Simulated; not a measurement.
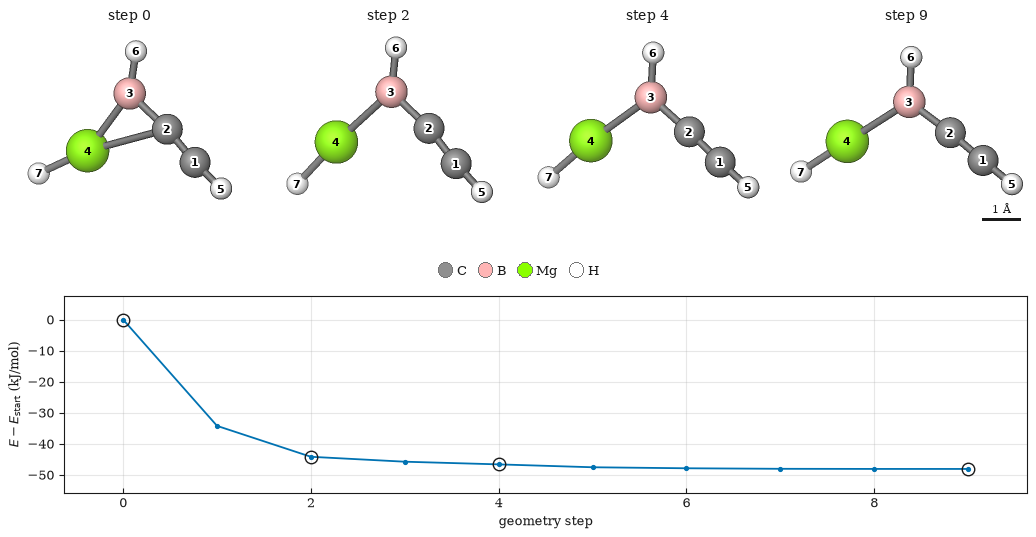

Frames of a relaxation of C2H3BMg, marked on the history of the run. A ball-and-stick model, seen at a tilt.

The run prepares an end point of a later path (torsion) calculation, from a guessed geometry.

Level of theory: RKS PBE/def2-SVP. Settings: no spin polarisation; force threshold 0.015 eV/Å; at most 40 steps.

Question: What happens along the run?

Answer: The atom that moves furthest after the best rigid fit is Mg4 (0.59 Å). By element the largest moves are Mg 0.59 Å, H 0.46 Å, C 0.36 Å, B 0.24 Å. Among the contacts that change: C2–Mg4 2.615 → 3.281 Å, B3–Mg4 2.107 → 2.295 Å, B3–H6 1.175 → 1.222 Å, C1–H5 1.056 → 1.082 Å. Among the angles between lasting bonds that change: Mg4–B3–H6 151.0° → 124.4°, C2–B3–Mg4 91.7° → 118.1°, B3–Mg4–H7 153.8° → 179.6°. After 9 geometry steps the energy has fallen by 48.1 kJ/mol. Largest force component: 1.7 eV/Å at the start, 0.012 eV/Å at the end. From step 0 to 2: Mg4 moves most (0.39 Å), energy −44.2 kJ/mol. From step 2 to 4: H7 moves most (0.29 Å), energy −2.44 kJ/mol. From step 4 to 9: H7 moves most (0.25 Å), energy −1.47 kJ/mol.

```json
{"step": "0", "E − E(0), kJ/mol": "0.00", "largest force component, eV/Å": "1.6825"}
{"step": "1", "E − E(0), kJ/mol": "-34.21", "largest force component, eV/Å": "0.8029"}
{"step": "2", "E − E(0), kJ/mol": "-44.17", "largest force component, eV/Å": "0.2280"}
{"step": "3", "E − E(0), kJ/mol": "-45.75", "largest force component, eV/Å": "0.2042"}
{"step": "4", "E − E(0), kJ/mol": "-46.61", "largest force component, eV/Å": "0.3364"}
{"step": "5", "E − E(0), kJ/mol": "-47.54", "largest force component, eV/Å": "0.1558"}
{"step": "6", "E − E(0), kJ/mol": "-47.87", "largest force component, eV/Å": "0.3403"}
{"step": "7", "E − E(0), kJ/mol": "-48.04", "largest force component, eV/Å": "0.0797"}
{"step": "8", "E − E(0), kJ/mol": "-48.08", "largest force component, eV/Å": "0.0148"}
{"step": "9", "E − E(0), kJ/mol": "-48.08", "largest force component, eV/Å": "0.0120"}
```

Time and hardware: the PBE/def2-SVP relaxation behind this (7 atoms in its input) took 20 s (wall time) on one thread (processor not recorded). The command was `dft run input.yaml --threads 1 --pin off --max-ram 2048MiB --backend cpu --events-out ev --progress --plain --runs-dir out`. The program was a development build.
